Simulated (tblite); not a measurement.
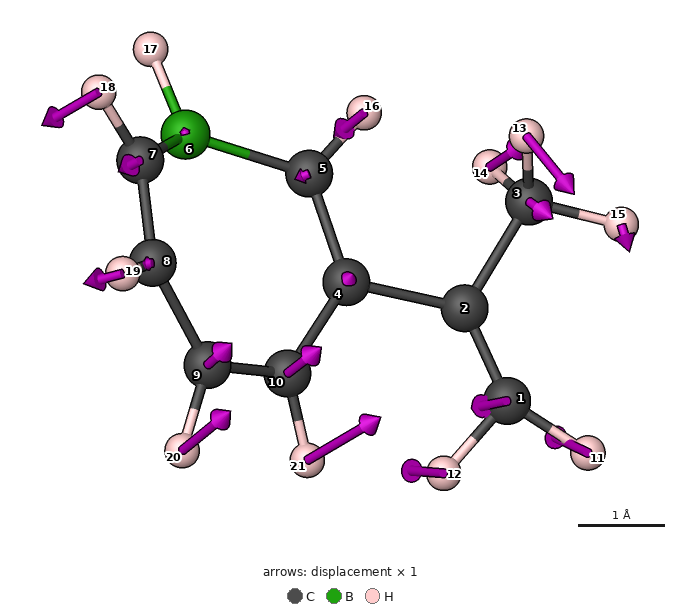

This is a relaxation of C₉H₁₁B. The starting structure is drawn; purple arrows show the displacements, at their true length. The two geometries are superimposed by the best rigid fit.

A ball-and-stick model, seen at a tilt.

These are results of tblite, GFN2-xTB geometry optimisation, gas phase, not measurements. 

Question: Which element moves most?

Answer: Hydrogen: up to 1.32 Å, against 0.80 Å for carbon.

Question: What did the optimiser do to the structure, and how much energy did it gain?

Answer: The energy falls by 48.3 kcal/mol in 138 geometry steps. The atom that moves furthest after the best rigid fit is H21 (1.32 Å). By element the largest moves are H 1.32 Å, C 0.80 Å, B 0.10 Å. Near-neighbour distances that change, for instance: C1–C2 1.193 → 1.325 Å, C1–H12 1.157 → 1.077 Å, B6–C7 1.600 → 1.525 Å, C5–B6 1.592 → 1.521 Å. Among the angles between lasting bonds that change: C2–C1–H11 146.6° → 121.9°, H11–C1–H12 99.6° → 116.3°, C4–C5–B6 120.5° → 130.1°. Groups turn about C2–C4 by about 50°, C4–C10 by about 25°, C8–C9 by about 25°.

Cost: the GFN2-xTB geometry optimisation behind this (21 atoms in its input) took 0.93 s (wall time) on one thread of Arm Neoverse V2, with a peak memory of 0.18 GiB. The host was shared with other jobs.
